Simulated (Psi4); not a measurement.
# C6H12 (cyclohexane): BLYP/6-31G(d) (spherical functions)

What is the vertical ionisation energy of C6H12 (cyclohexane) at BLYP/6-31G* (spherical functions)? 

Program for the calculation: Psi4 1.11.

1 further run of the same task is left out (it didn't finish). Runs told in other sessions of the task aren't counted.

## Step 1: The molecule

The species is C6H12 (18 atoms), meant as a singlet with charge 0. SMILES: `C1CCCCC1`. The shape is that of a PBE0-D4/def2-TZVP optimisation. This is one conformer, not always the lowest.

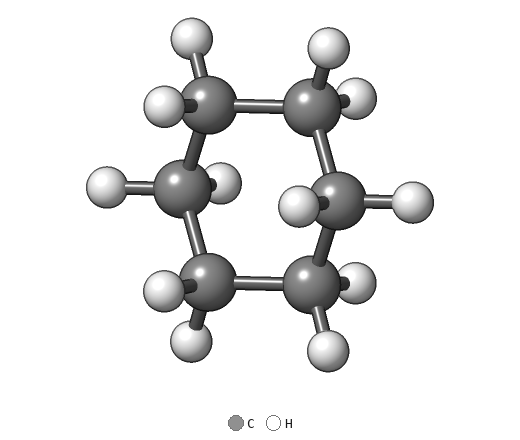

Viewed from a chosen angle; carbon grey, hydrogen white.

## Step 2: Energy and gradient at BLYP/6-31G(d) (spherical functions)

c6h12.xyz

```xyz
18
C6H12
C     -0.674400     1.121620    -0.670170
C      0.748090     1.257610    -0.143380
C      1.462600    -0.087190    -0.122410
C      0.674400    -1.121620     0.670170
C     -0.748090    -1.257610     0.143380
C     -1.462600     0.087190     0.122410
H     -0.639430     0.816280    -1.723860
H     -1.183830     2.089710    -0.644310
H      1.309880     1.977570    -0.746220
H      0.716030     1.662980     0.876120
H      1.587310    -0.443510    -1.153050
H      2.469350     0.023290     0.291850
H      1.183830    -2.089710     0.644310
H      0.639430    -0.816280     1.723860
H     -1.309880    -1.977570     0.746220
H     -0.716030    -1.662980    -0.876120
H     -1.587310     0.443510     1.153050
H     -2.469350    -0.023290    -0.291850
```

job.py

```python
import psi4

psi4.set_memory(2200000000)
psi4.set_num_threads(1)
psi4.core.set_output_file('output.dat', False)

with open('c6h12.xyz') as f:
    atoms = ''.join(f.readlines()[2:])
geom = psi4.geometry('0 1\n' + atoms + 'symmetry c1\nno_reorient\nno_com')

psi4.set_options({
    'reference': 'rks',
    'puream': True,
    'e_convergence': 1e-09,
    'd_convergence': 1e-08,
    'scf_type': 'pk',
    'dft_radial_points': 99,
    'dft_spherical_points': 590,
})

e_tot, wfn = psi4.gradient('blyp/6-31G*', molecule=geom, return_wfn=True)
psi4.oeprop(wfn, 'QUADRUPOLE', 'WIBERG_LOWDIN_INDICES', 'DIPOLE')
print('gradient / Eh bohr^-1')
print(e_tot.np.round(6))
print(f'energy = {wfn.energy():.10f} Eh')
for k, v in sorted(psi4.core.scalar_variables().items()):
    print(f'{k:45s} {v:18.10f}')
```

The run is started by

```sh
python job.py
```

output.dat:

```text
[...]
  Running in c1 symmetry.
[...]
  Nuclear repulsion =  256.997799272149564
[...]
  Multiplicity = 1
[...]
  Nalpha       = 24
  Nbeta        = 24
[...]
    Number of basis functions: 108
[...]
   @RKS iter   1:  -234.93665165010668    1.94874e-01   1.07986e-02 ADIIS/DIIS
[...]
   @RKS iter  10:  -235.70460200468523   -6.79279e-12   1.99981e-09 DIIS
[...]
  @RKS Final Energy:  -235.70460200468523
   => Energetics <=
    Nuclear Repulsion Energy =            256.9977992721495639
    One-Electron Energy =                -825.2097407924629806
    Two-Electron Energy =                 369.5310200031739214
    DFT Exchange-Correlation Energy =     -37.0236804875457182
    Empirical Dispersion Energy =           0.0000000000000000
    VV10 Nonlocal Energy =                  0.0000000000000000
    Total Energy =                       -235.7046020046852277
[...]
  -Total Gradient:
     Atom            X                  Y                   Z
    ------   -----------------  -----------------  -----------------
       1        0.002950042569    -0.004581173000     0.004355664332
       2       -0.003272040424    -0.006114748754    -0.000710723571
       3       -0.006648278564     0.000863758611     0.001903986960
       4       -0.002950042569     0.004581173000    -0.004355664331
       5        0.003272040424     0.006114748754     0.000710723571
       6        0.006648278564    -0.000863758610    -0.001903986960
       7        0.000068849929     0.001422788927     0.006841159840
       8        0.003486080391    -0.006501076290     0.000364890174
       9       -0.003848910840    -0.005164113767     0.003622382672
      10       -0.000129978883    -0.003068270839    -0.006274178568
      11       -0.001415588523     0.002249588630     0.006459279172
      12       -0.006993490569    -0.000576158738    -0.002318573090
[...]
 Multipole Moments:
 ------------------------------------------------------------------------------------
     Multipole            Electronic (a.u.)      Nuclear  (a.u.)        Total (a.u.)
 ------------------------------------------------------------------------------------
 L = 1.  Multiply by 2.5417464519 to convert [e a0] to [Debye]
 Dipole X            :         -0.0000000            0.0000000           -0.0000000
 Dipole Y            :          0.0000000           -0.0000000            0.0000000
 Dipole Z            :         -0.0000000            0.0000000           -0.0000000
 Magnitude           :                                                    0.0000000
 L = 2.  Multiply by 1.3450342976 to convert [e a0^2] to [Debye ang]
 Quadrupole XX       :       -255.4014673          225.5339406          -29.8675267
 Quadrupole XY       :         -3.4371239            3.4281938           -0.0089302
[...]
```

Standard output:

```text
gradient / Eh bohr^-1
[[ 2.950e-03 -4.581e-03  4.356e-03]
 [-3.272e-03 -6.115e-03 -7.110e-04]
 [-6.648e-03  8.640e-04  1.904e-03]
 [-2.950e-03  4.581e-03 -4.356e-03]
 [ 3.272e-03  6.115e-03  7.110e-04]
 [ 6.648e-03 -8.640e-04 -1.904e-03]
 [ 6.900e-05  1.423e-03  6.841e-03]
 [ 3.486e-03 -6.501e-03  3.650e-04]
 [-3.849e-03 -5.164e-03  3.622e-03]
 [-1.300e-04 -3.068e-03 -6.274e-03]
 [-1.416e-03  2.250e-03  6.459e-03]
 [-6.993e-03 -5.760e-04 -2.319e-03]
 [-3.486e-03  6.501e-03 -3.650e-04]
 [-6.900e-05 -1.423e-03 -6.841e-03]
 [ 3.849e-03  5.164e-03 -3.622e-03]
 [ 1.300e-04  3.068e-03  6.274e-03]
 [ 1.416e-03 -2.250e-03 -6.459e-03]
 [ 6.993e-03  5.760e-04  2.319e-03]]
energy = -235.7046020047 Eh
CURRENT ENERGY                                   -235.7046020047
CURRENT REFERENCE ENERGY                         -235.7046020047
DD SOLVATION ENERGY                                 0.0000000000
DFT FUNCTIONAL TOTAL ENERGY                      -235.7046020047
DFT TOTAL ENERGY                                 -235.7046020047
DFT VV10 ENERGY                                     0.0000000000
DFT XC ENERGY                                     -37.0236804875
GRID ELECTRONS ALPHA                               23.9999986532
GRID ELECTRONS BETA                                23.9999986532
GRID ELECTRONS TOTAL                               47.9999973064
NUCLEAR REPULSION ENERGY                          256.9977992721
ONE-ELECTRON ENERGY                              -825.2097407925
PCM POLARIZATION ENERGY                             0.0000000000
PE ENERGY                                           0.0000000000
SCF ITERATION ENERGY                             -235.7046020047
SCF ITERATIONS                                     10.0000000000
SCF TOTAL ENERGY                                 -235.7046020047
TWO-ELECTRON ENERGY                               369.5310200032
XC GRID RADIAL POINTS                              99.0000000000
XC GRID SPHERICAL POINTS                          590.0000000000
XC GRID TOTAL POINTS                           963322.0000000000
```

Run time: 84 s. Hardware: 1 thread of Intel Xeon Platinum 8259CL at 2.50GHz (Skylake/Cascade Lake), shared host; peak memory 1.1 GiB.

## Step 3: The doublet cation, same level

c6h12.inp

```
memory 2200 MB

molecule molecule1 {
  1 2
  C     -0.674400     1.121620    -0.670170
  C      0.748090     1.257610    -0.143380
  C      1.462600    -0.087190    -0.122410
  C      0.674400    -1.121620     0.670170
  C     -0.748090    -1.257610     0.143380
  C     -1.462600     0.087190     0.122410
  H     -0.639430     0.816280    -1.723860
  H     -1.183830     2.089710    -0.644310
  H      1.309880     1.977570    -0.746220
  H      0.716030     1.662980     0.876120
  H      1.587310    -0.443510    -1.153050
  H      2.469350     0.023290     0.291850
  H      1.183830    -2.089710     0.644310
  H      0.639430    -0.816280     1.723860
  H     -1.309880    -1.977570     0.746220
  H     -0.716030    -1.662980    -0.876120
  H     -1.587310     0.443510     1.153050
  H     -2.469350    -0.023290    -0.291850
  symmetry c1
  no_reorient
  no_com
}

set basis 6-31G*
set reference uks
set puream true
set e_convergence 1e-09
set d_convergence 1e-08
set scf_type pk
set dft_radial_points 99
set dft_spherical_points 590
set maxiter 100

energy_value, wavefunction = gradient('blyp', return_wfn=True)
oeprop(wavefunction, 'QUADRUPOLE', 'WIBERG_LOWDIN_INDICES', 'MULLIKEN_CHARGES')
print_variables()
```

The run is started by

```sh
psi4 c6h12.inp c6h12.out -n 1
```

c6h12.out:

```text
[...]
  Running in c1 symmetry.
[...]
  Nuclear repulsion =  256.997799272149564
[...]
  Multiplicity = 2
[...]
  Nalpha       = 24
  Nbeta        = 23
[...]
    Number of basis functions: 108
[...]
   @UKS iter   1:  -234.79046099341710    3.41064e-01   9.21956e-03 ADIIS/DIIS
[...]
   @UKS iter  22:  -235.35389165622681   -8.83915e-12   1.86963e-09 DIIS
[...]
   @S^2 Observed:                7.510082897E-01
[...]
  @UKS Final Energy:  -235.35389165622681
   => Energetics <=
    Nuclear Repulsion Energy =            256.9977992721495639
    One-Electron Energy =                -814.7285668215841952
    Two-Electron Energy =                 359.0486999768575060
    DFT Exchange-Correlation Energy =     -36.6718240836496747
    Empirical Dispersion Energy =           0.0000000000000000
    VV10 Nonlocal Energy =                  0.0000000000000000
    Total Energy =                       -235.3538916562268071
  UHF NO Occupations:
  HONO-2 :   22  A 1.9999019
  HONO-1 :   23  A 1.9998917
[...]
  -Total Gradient:
     Atom            X                  Y                   Z
    ------   -----------------  -----------------  -----------------
       1        0.032567266815     0.007656345738     0.033755013015
       2       -0.032711773540    -0.012747832824    -0.032020781775
       3        0.037297842035     0.007575900423     0.025588613801
       4       -0.032567269216    -0.007656346548    -0.033755019535
       5        0.032711772267     0.012747836718     0.032020787328
       6       -0.037297840764    -0.007575893959    -0.025588615395
       7        0.004184016651     0.000423177382     0.005617657680
       8       -0.005341798488    -0.013653929300     0.000064932814
       9        0.004573533134    -0.011120629522     0.008410049737
      10       -0.004272344952    -0.002882640719    -0.004774143084
      11       -0.000302178064     0.001656640248     0.004825828669
      12       -0.011276733276    -0.004888750972    -0.015335045793
[...]
 Multipole Moments:
 ------------------------------------------------------------------------------------
     Multipole            Electronic (a.u.)      Nuclear  (a.u.)        Total (a.u.)
 ------------------------------------------------------------------------------------
 L = 1.  Multiply by 2.5417464519 to convert [e a0] to [Debye]
 Dipole X            :          0.0000000            0.0000000            0.0000000
 Dipole Y            :         -0.0000002           -0.0000000           -0.0000002
 Dipole Z            :          0.0000001            0.0000000            0.0000001
 Magnitude           :                                                    0.0000003
 L = 2.  Multiply by 1.3450342976 to convert [e a0^2] to [Debye ang]
 Quadrupole XX       :       -244.0171702          225.5339406          -18.4832296
 Quadrupole XY       :         -3.3420540            3.4281938            0.0861398
[...]
```

It took 3.6 min on 1 thread of Intel Xeon Platinum 8259CL at 2.50GHz (Skylake/Cascade Lake), shared host; peak memory 1.1 GiB.

## Step 4: What came out

Level: BLYP/6-31G* (spherical functions).

| quantity | value |
| --- | --- |
| singlet C6H12: total energy | -235.70460 Eh |
| singlet C6H12: dipole moment | 0.00 D |
| singlet C6H12: HOMO energy | -6.65 eV |
| singlet C6H12: LUMO energy | 1.82 eV |
| singlet C6H12: HOMO–LUMO gap | 8.48 eV |
| singlet C6H12: largest force on an atom | 0.380 eV/Å |
| doublet cation: total energy | -235.35389 Eh |
| doublet cation: HOMO energy (highest over α and β) | -12.47 eV |
| doublet cation: LUMO energy (lowest over α and β) | -12.43 eV |
| doublet cation: ⟨S²⟩ | 0.751 |
| doublet cation: largest force on an atom | 2.444 eV/Å |
| vertical ionisation energy (to the doublet cation) | 9.543 eV |

In words: The vertical ionisation energy comes to 9.54 eV (220 kcal/mol). The largest force (singlet C6H12) is 0.38 eV/Å: the shape isn't a stationary point for this species at this level. −ε(HOMO) before ionisation, 6.65 eV, is 2.89 eV below this ionisation energy. Mulliken charges (doublet cation) run from -0.27 on C3 to +0.25 on H12; they depend strongly on the basis.
